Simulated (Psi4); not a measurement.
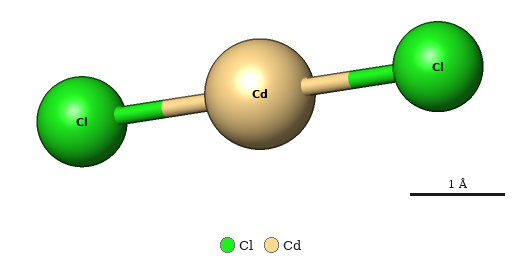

*The structure as given in the input (ball-and-stick view, seen at a tilt). Sticks mark near contacts.*

# Excited-state calculation, with input and output: CdCl2

- system: CdCl2, SMILES [Cl][Cd][Cl]
- method: TDA (PBE)/def2-TZVP, RKS, core potentials def2 (Psi4 1.11)

The geometry comes from this level: PBE0-D4/def2-TZVP.

**Input (job.dat)**
```python
memory 1600 MB

molecule mol {
  0 1
  Cl     1.527900     1.329000     0.973500
  Cd    -0.003800    -0.021400    -0.004500
  Cl    -1.535000    -1.372500    -0.982300
  symmetry c1
}

set basis def2-TZVP
set puream true
set scf_type pk
set dft_radial_points 99
set dft_spherical_points 590
set save_jk true

from psi4.driver.procrouting.response.scf_response import tdscf_excitations
energy_value, wavefunction = energy("pbe", return_wfn=True)
states = tdscf_excitations(wavefunction, states=12, tda=True)
```

Launched with:
```bash
psi4 -n 1 job.dat job.out
```

**The program's output**
```
Psi4 1.11 release

   => Loading Basis Set <=

    Name: DEF2-TZVP
    Role: ORBITAL
    Keyword: BASIS

    !!!  WARNING: ECP capability is in beta. Please check occupations closely.  !!!

         ---------------------------------------------------------
                                   SCF
                              RKS Reference
                        1 Threads,   1525 MiB Core
         ---------------------------------------------------------

  ==> Geometry <==

    Molecular point group: c1
    Full point group: Cs

    Geometry (in Angstrom), charge = 0, multiplicity = 1:

       Center              X                  Y                   Z               Mass
    ------------   -----------------  -----------------  -----------------  -----------------
         CL           1.812973862461     1.356203782912    -0.000000000000    34.968852682000
         CD          -0.000101701672     0.000133707752    -0.000000000000   113.903365090000
         CL          -1.812642591580    -1.356639306576     0.000000000000    34.968852682000

  Running in c1 symmetry.

  Rotational constants: A = 1995186.69698  B =      0.04702  C =      0.04702 [cm^-1]
  Rotational constants: A = 59814192405.76375  B =   1409.65959  C =   1409.65955 [MHz]
  Nuclear repulsion =  192.706338876009568

  Charge       = 0
  Multiplicity = 1
  Electrons    = 54
  Nalpha       = 27
  Nbeta        = 27

  ==> Algorithm <==

  SCF Algorithm Type is PK.
  DIIS enabled.
  MOM disabled.
  Fractional occupation disabled.
  Guess Type is SAD.
  Energy threshold   = 1.00e-06
  Density threshold  = 1.00e-06
  Integral threshold = 1.00e-12

  ==> Primary Basis <==

  Basis Set: DEF2-TZVP
    Blend: DEF2-TZVP
    Number of shells: 40
    Number of basis functions: 114
    Number of Cartesian functions: 130
    Spherical Harmonics?: true
    Max angular momentum: 3

  Core potential: DEF2-TZVP
    Number of shells: 4
    Number of ECP primitives: 14
    Number of ECP core electrons: 28
    Max angular momentum: 3

  ==> DFT Potential <==

   => LibXC <=

    Version 7.1.2

   => Composite Functional: PBE <=

    PBE GGA Exchange-Correlation Functional

    Deriv               =              1
    GGA                 =           TRUE
    Meta                =          FALSE

    Exchange Hybrid     =          FALSE
    MP2 Hybrid          =          FALSE

   => Exchange Functionals <=

    1.0000     XC_GGA_X_PBE

   => Correlation Functionals <=

    1.0000     XC_GGA_C_PBE

   => LibXC Density Thresholds  <==

    XC_GGA_C_PBE:  1.00E-12
    XC_GGA_X_PBE:  1.00E-15

   => Molecular Quadrature <=

    Radial Scheme          =       TREUTLER
    Pruning Scheme         =           NONE
    Nuclear Scheme         =       TREUTLER

    Blocking Scheme        =         OCTREE
    BS radius alpha        =              1
    Pruning alpha          =              1
    Radial Points          =             99
    Spherical Points       =            590
    Total Points           =         164170
    Total Blocks           =           1336
    Max Points             =            256
    Max Functions          =            104
    Weights Tolerance      =       1.00E-15

  ==> Integral Setup <==

  Using in-core PK algorithm.
   Calculation information:
      Number of atoms:                   3
      Number of AO shells:              40
      Number of primitives:             75
      Number of atomic orbitals:       130
      Number of basis functions:       114

      Integral cutoff                 1.00e-12
      Number of threads:                 1

  Performing in-core PK
  Using 42974580 doubles for integral storage.
  We computed 251898 shell quartets total.
  Whereas there are 336610 unique shell quartets.

  ==> DiskJK: Disk-Based J/K Matrices <==

    J tasked:                  Yes
    K tasked:                   No
    wK tasked:                  No
    Memory [MiB]:             1029
    Schwarz Cutoff:          1E-12

  Cached 25.0% of DFT collocation blocks in 0.091 [GiB].

  Minimum eigenvalue in the overlap matrix is 8.1426163285E-03.
  Reciprocal condition number of the overlap matrix is 2.1330263737E-03.
    Using symmetric orthogonalization.

  ==> Pre-Iterations <==

  SCF Guess: Superposition of Atomic Densities via on-the-fly atomic UHF (no occupation information).

   -------------------------
    Irrep   Nso     Nmo
   -------------------------
     A        114     114
   -------------------------
    Total     114     114
   -------------------------

  ==> Iterations <==

                        Total Energy        Delta E     RMS |[F,P]|

   @RKS iter SAD: -1087.19586853778901   -1.08720e+03   0.00000e+00
   @RKS iter   1: -1087.78757618932354   -5.91708e-01   5.18024e-03 DIIS/ADIIS
   @RKS iter   2: -1087.58012203237718    2.07454e-01   7.22610e-03 DIIS/ADIIS
   @RKS iter   3: -1087.89953548789686   -3.19413e-01   1.56089e-03 DIIS/ADIIS
   @RKS iter   4: -1087.91595763483770   -1.64221e-02   3.31345e-04 DIIS/ADIIS
   @RKS iter   5: -1087.91634937225876   -3.91737e-04   1.10345e-04 DIIS/ADIIS
   @RKS iter   6: -1087.91643581668791   -8.64444e-05   2.97142e-05 DIIS
   @RKS iter   7: -1087.91644104700799   -5.23032e-06   2.49021e-06 DIIS
   @RKS iter   8: -1087.91644109475783   -4.77498e-08   1.33687e-07 DIIS
  Energy and wave function converged.

  ==> Post-Iterations <==

   Electrons on quadrature grid:
      Ntotal   =   53.9999997115 ; deviation = -2.885e-07

    Orbital Energies [Eh]
    ---------------------

    Doubly Occupied:

       1A   -100.652782     2A   -100.652777     3A     -9.166504
       4A     -9.166488     5A     -6.987485     6A     -6.987471
       7A     -6.980856     8A     -6.980856     9A     -6.980854
      10A     -6.980854    11A     -4.049625    12A     -2.598796
      13A     -2.598796    14A     -2.598204    15A     -0.744320
      16A     -0.728524    17A     -0.524228    18A     -0.519604
      19A     -0.519604    20A     -0.513548    21A     -0.513548
      22A     -0.347880    23A     -0.327435    24A     -0.291358
      25A     -0.291358    26A     -0.276575    27A     -0.276575

    Virtual:

      28A     -0.113084    29A     -0.048805    30A     -0.048805
      31A      0.048368    32A      0.069311    33A      0.161096
      34A      0.161096    35A      0.200106    36A      0.268578
      37A      0.292960    38A      0.292960    39A      0.319010
      40A      0.319010    41A      0.319455    42A      0.332217
      43A      0.332217    44A      0.371974    45A      0.371974
      46A      0.381607    47A      0.381607    48A      0.440745
      49A      0.440745    50A      0.460082    51A      0.460082
      52A      0.473951    53A      0.568171    54A      0.686752
      55A      0.721498    56A      0.721498    57A      0.934502
      58A      0.989205    59A      1.542864    60A      1.646760
      61A      1.646761    62A      1.660319    63A      1.660320
      64A      1.666852    65A      1.666852    66A      1.753661
      67A      1.753661    68A      1.766712    69A      1.766712
      70A      1.796193    71A      1.833457    72A      1.915388
      73A      1.981810    74A      1.981810    75A      1.988894
      76A      1.988895    77A      1.998030    78A      1.998031
      79A      2.006646    80A      2.006646    81A      2.006648
      82A      2.006648    83A      2.094256    84A      2.100757
      85A      2.100757    86A      2.110432    87A      2.130224
      88A      2.130224    89A      2.173941    90A      2.173941
      91A      2.261017    92A      2.261018    93A      2.356601
      94A      2.372755    95A      2.372756    96A      2.540312
      97A      2.540312    98A      2.542944    99A      2.542944
     100A      2.582155   101A      2.582155   102A      2.710507
     103A      2.856228   104A      3.053009   105A     10.490058
     106A     10.490058   107A     10.528493   108A     10.528493
     109A     10.538487   110A     10.772625   111A     24.201412
     112A     24.469650   113A     35.604080   114A    114.902607

    Final Occupation by Irrep:
              A
    DOCC [    27 ]
    NA   [    27 ]
    NB   [    27 ]

  @RKS Final Energy: -1087.91644109475783

   => Energetics <=

    Nuclear Repulsion Energy =            192.7063388760095677
    One-Electron Energy =               -1952.2458834468518489
    Two-Electron Energy =                 743.2323752180598149
    DFT Exchange-Correlation Energy =     -71.6092717419754479
    Empirical Dispersion Energy =           0.0000000000000000
    VV10 Nonlocal Energy =                  0.0000000000000000
    Total Energy =                      -1087.9164410947578290

Computation Completed

Properties will be evaluated at   0.000000,   0.000000,   0.000000 [a0]

Properties computed using the SCF density matrix

 Multipole Moments:

 ------------------------------------------------------------------------------------
     Multipole            Electronic (a.u.)      Nuclear  (a.u.)        Total (a.u.)
 ------------------------------------------------------------------------------------

 L = 1.  Multiply by 2.5417464519 to convert [e a0] to [Debye]
 Dipole X            :         -0.0071242            0.0067984           -0.0003257
 Dipole Y            :          0.0093518           -0.0089379            0.0004139
 Dipole Z            :         -0.0000000            0.0000000           -0.0000000
 Magnitude           :                                                    0.0005267

 ------------------------------------------------------------------------------------

	total time  =         10 seconds =       0.17 minutes

******************************************************************************************
**********                               WARNING                                **********
**********       The names of excited state variables changed between 1.5       **********
**********     and 1.6. For a quick solution, remove the symmetry specifier     **********
**********   from the variable name. For full details, see 'Notes on Psivars'   **********
**********                        in the documentation.                         **********
******************************************************************************************

         ---------------------------------------------------------
                         TDSCF excitation energies
         ---------------------------------------------------------

  ==> Options <==

     Residual threshold  : 1.0000e-04
     Initial guess       : denominators
     Reference           : RHF
     Solver type         : TDA (Davidson)

  ==> Requested Excitations <==

      12 singlet states with A symmetry

  ==> Seeking the lowest 12 singlet states with A symmetry

                         Generalized Davidson Solver

  ==> Options <==

    Max number of iterations        = 60
    Eigenvector tolerance           = 1.0000e-04
    Max number of expansion vectors = 2400

  => Iterations <=
                           Max[D[value]]     Max[|R|]   # vectors
  DavidsonSolver iter   1:   2.44470e-01  4.97442e-02     48
  DavidsonSolver iter   2:   1.27948e-03  7.90592e-03     58
  DavidsonSolver iter   3:   4.18295e-05  1.11727e-03     68
  DavidsonSolver iter   4:   3.51130e-07  7.71990e-05     74      Converged

******************************************************************************************
**********                               WARNING                                **********
**********  Length-gauge rotatory strengths are **NOT** gauge-origin invariant  **********
******************************************************************************************

                                    Excitation Energy         Total Energy        Oscillator Strength             Rotatory Strength
     #   Sym: GS->ES (Trans)        au              eV              au          au (length)    au (velocity)    au (length)    au (velocity)
    ---- -------------------- --------------- --------------- --------------- --------------- --------------- --------------- ---------------
     1        A->A (1 A)       0.16959         4.61482        -1087.74685      0.0000          0.0000         -0.0000          0.0000
     2        A->A (1 A)       0.16959         4.61482        -1087.74685      0.0000          0.0000          0.0000         -0.0000
     3        A->A (1 A)       0.18531         5.04241        -1087.73114      0.0271          0.0184         -0.0000         -0.0000
     4        A->A (1 A)       0.18531         5.04241        -1087.73114      0.0271          0.0184         -0.0000          0.0000
     5        A->A (1 A)       0.22754         6.19155        -1087.68891      0.0252          0.0238         -0.0000         -0.0000
     6        A->A (1 A)       0.22777         6.19793        -1087.68867      0.0000          0.0000         -0.0000         -0.0000
     7        A->A (1 A)       0.22953         6.24571        -1087.68692      0.0000          0.0000          0.0000          0.0000
     8        A->A (1 A)       0.22953         6.24571        -1087.68692      0.0000          0.0000          0.0000          0.0000
     9        A->A (1 A)       0.24255         6.60021        -1087.67389      0.0000          0.0000          0.0000          0.0000
     10       A->A (1 A)       0.24306         6.61388        -1087.67339      0.0000          0.0000          0.0000          0.0000
     11       A->A (1 A)       0.24420         6.64508        -1087.67224      0.0000          0.0000         -0.0000         -0.0000
     12       A->A (1 A)       0.24420         6.64508        -1087.67224      0.0000          0.0000         -0.0000         -0.0000

Contributing excitations
Only contributions with abs(coeff) > 1.00e-01 will be printed:

Excited State    1 (1 A):   0.16959 au   268.67 nm f = 0.0000
  Sums of squares: Xssq =  1.000000e+00
     26a  ->  28a     0.870545 (75.785%)
     27a  ->  28a     0.490516 (24.061%)

Excited State    2 (1 A):   0.16959 au   268.67 nm f = 0.0000
  Sums of squares: Xssq =  1.000000e+00
     26a  ->  28a     0.490516 (24.061%)
     27a  ->  28a    -0.870545 (75.785%)

Excited State    3 (1 A):   0.18531 au   245.88 nm f = 0.0271
  Sums of squares: Xssq =  1.000000e+00
     24a  ->  28a    -0.998138 (99.628%)

Excited State    4 (1 A):   0.18531 au   245.88 nm f = 0.0271
  Sums of squares: Xssq =  1.000000e+00
     25a  ->  28a     0.998138 (99.628%)

Excited State    5 (1 A):   0.22754 au   200.25 nm f = 0.0252
  Sums of squares: Xssq =  1.000000e+00
     23a  ->  28a     0.640826 (41.066%)
     26a  ->  29a     0.474869 (22.550%)
     26a  ->  30a     0.262151 ( 6.872%)
     27a  ->  29a     0.262154 ( 6.872%)
     27a  ->  30a    -0.474864 (22.550%)

Excited State    6 (1 A):   0.22777 au   200.04 nm f = 0.0000
  Sums of squares: Xssq =  1.000000e+00
     26a  ->  29a    -0.341746 (11.679%)
     26a  ->  30a     0.619037 (38.321%)
     27a  ->  29a     0.619044 (38.321%)
     27a  ->  30a     0.341742 (11.679%)

Excited State    7 (1 A):   0.22953 au   198.51 nm f = 0.0000
  Sums of squares: Xssq =  1.000000e+00
     26a  ->  29a    -0.619392 (38.365%)
     26a  ->  30a     0.340935 (11.624%)
     27a  ->  29a    -0.340933 (11.624%)
     27a  ->  30a    -0.619395 (38.365%)

Excited State    8 (1 A):   0.22953 au   198.51 nm f = 0.0000
  Sums of squares: Xssq =  1.000000e+00
     26a  ->  29a    -0.340932 (11.623%)
     26a  ->  30a    -0.619397 (38.365%)
     27a  ->  29a     0.619390 (38.364%)
     27a  ->  30a    -0.340936 (11.624%)

Excited State    9 (1 A):   0.24255 au   187.85 nm f = 0.0000
  Sums of squares: Xssq =  1.000000e+00
     24a  ->  30a     0.707014 (49.987%)
     25a  ->  29a     0.707022 (49.988%)

Excited State   10 (1 A):   0.24306 au   187.46 nm f = 0.0000
  Sums of squares: Xssq =  1.000000e+00
     22a  ->  28a    -0.704786 (49.672%)
     24a  ->  29a    -0.501119 (25.112%)
     25a  ->  30a     0.501111 (25.111%)

Excited State   11 (1 A):   0.24420 au   186.58 nm f = 0.0000
  Sums of squares: Xssq =  1.000000e+00
     24a  ->  29a     0.706892 (49.970%)
     25a  ->  30a     0.706898 (49.970%)

Excited State   12 (1 A):   0.24420 au   186.58 nm f = 0.0000
  Sums of squares: Xssq =  1.000000e+00
     24a  ->  30a     0.706899 (49.971%)
     25a  ->  29a    -0.706891 (49.970%)

******************************************************************************************
**********                               WARNING                                **********
**********       The names of excited state variables changed between 1.5       **********
**********     and 1.6. For a quick solution, remove the symmetry specifier     **********
**********   from the variable name. For full details, see 'Notes on Psivars'   **********
**********                        in the documentation.                         **********
******************************************************************************************

    Psi4 run time: 0:00:40.78
```

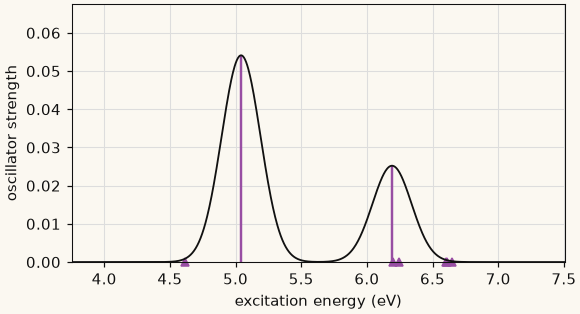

*Computed excitations as sticks (degenerate states added up, dark ones marked on the axis), with a Gaussian envelope of 0.35 eV full width at half maximum, scaled to the tallest.*

Of the 12 states the lowest lies at 4.61 eV (f = 0.000); the strongest line is at 5.04 eV, or 246 nm (f = 0.054, summed over 2 states that lie within 0.004 eV).

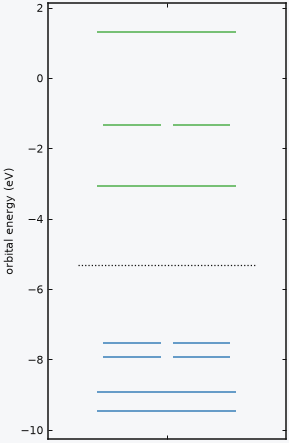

*Orbital energies near the frontier; the dotted line parts filled from empty levels, and levels within 0.02 eV of each other stand side by side.*

Highest filled −7.53 eV, lowest empty −3.08 eV, 4.45 eV apart.

**Summary**

- outcome: converged
- total energy: −1087.916441 hartree
- basis functions: 114
- HOMO: −7.53 eV
- LUMO: −3.08 eV
- dipole moment: 0.00 D
- lowest excitation: 4.61 eV
- hardware: 1 thread of Intel Xeon @ 2.50GHz (Skylake/Cascade Lake), 16 GiB of memory available, shared host
- wall time: 44 s
- peak memory: 0.72 GiB
